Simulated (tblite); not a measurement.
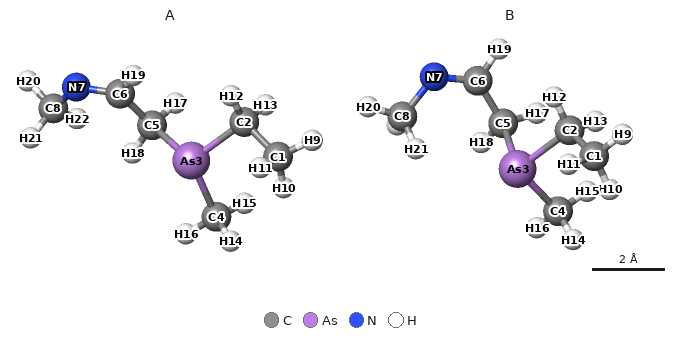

Two geometries of C6H14AsN, drawn at one scale. One is the start of a relaxation, the other its converged end. Style: ball-and-stick. Shown at a tilt.

All numbers below come from GFN2-xTB geometry optimisation, gas phase in tblite 0.8.0. 

**Which of the two is the end point?**

Structure B is the relaxed one. Over 153 geometry steps the energy falls by 25.0 kcal/mol. H20 moves most after the best rigid fit: 1.86 Å. By element the largest moves are H 1.86 Å, C 0.94 Å, N 0.58 Å, As 0.50 Å. Some distances before and after: As3–C5 1.965 → 2.008 Å, C8–H20 1.128 → 1.089 Å, C2–H12 1.121 → 1.094 Å, C6–N7 1.285 → 1.261 Å. Bond angles that change, for instance: C2–As3–C5 112.3° → 95.7°, C2–As3–C4 110.1° → 97.5°, C4–As3–C5 105.5° → 94.8°. Groups turn about C5–C6 by about 60°, N7–C8 by about 45°.

Time and hardware: the GFN2-xTB geometry optimisation behind this (22 atoms in its input) needed 4.4 s (wall time) on one thread of Intel Xeon at 2.5 GHz, with a peak memory of 0.18 GiB. The host was shared, so the time is rough.
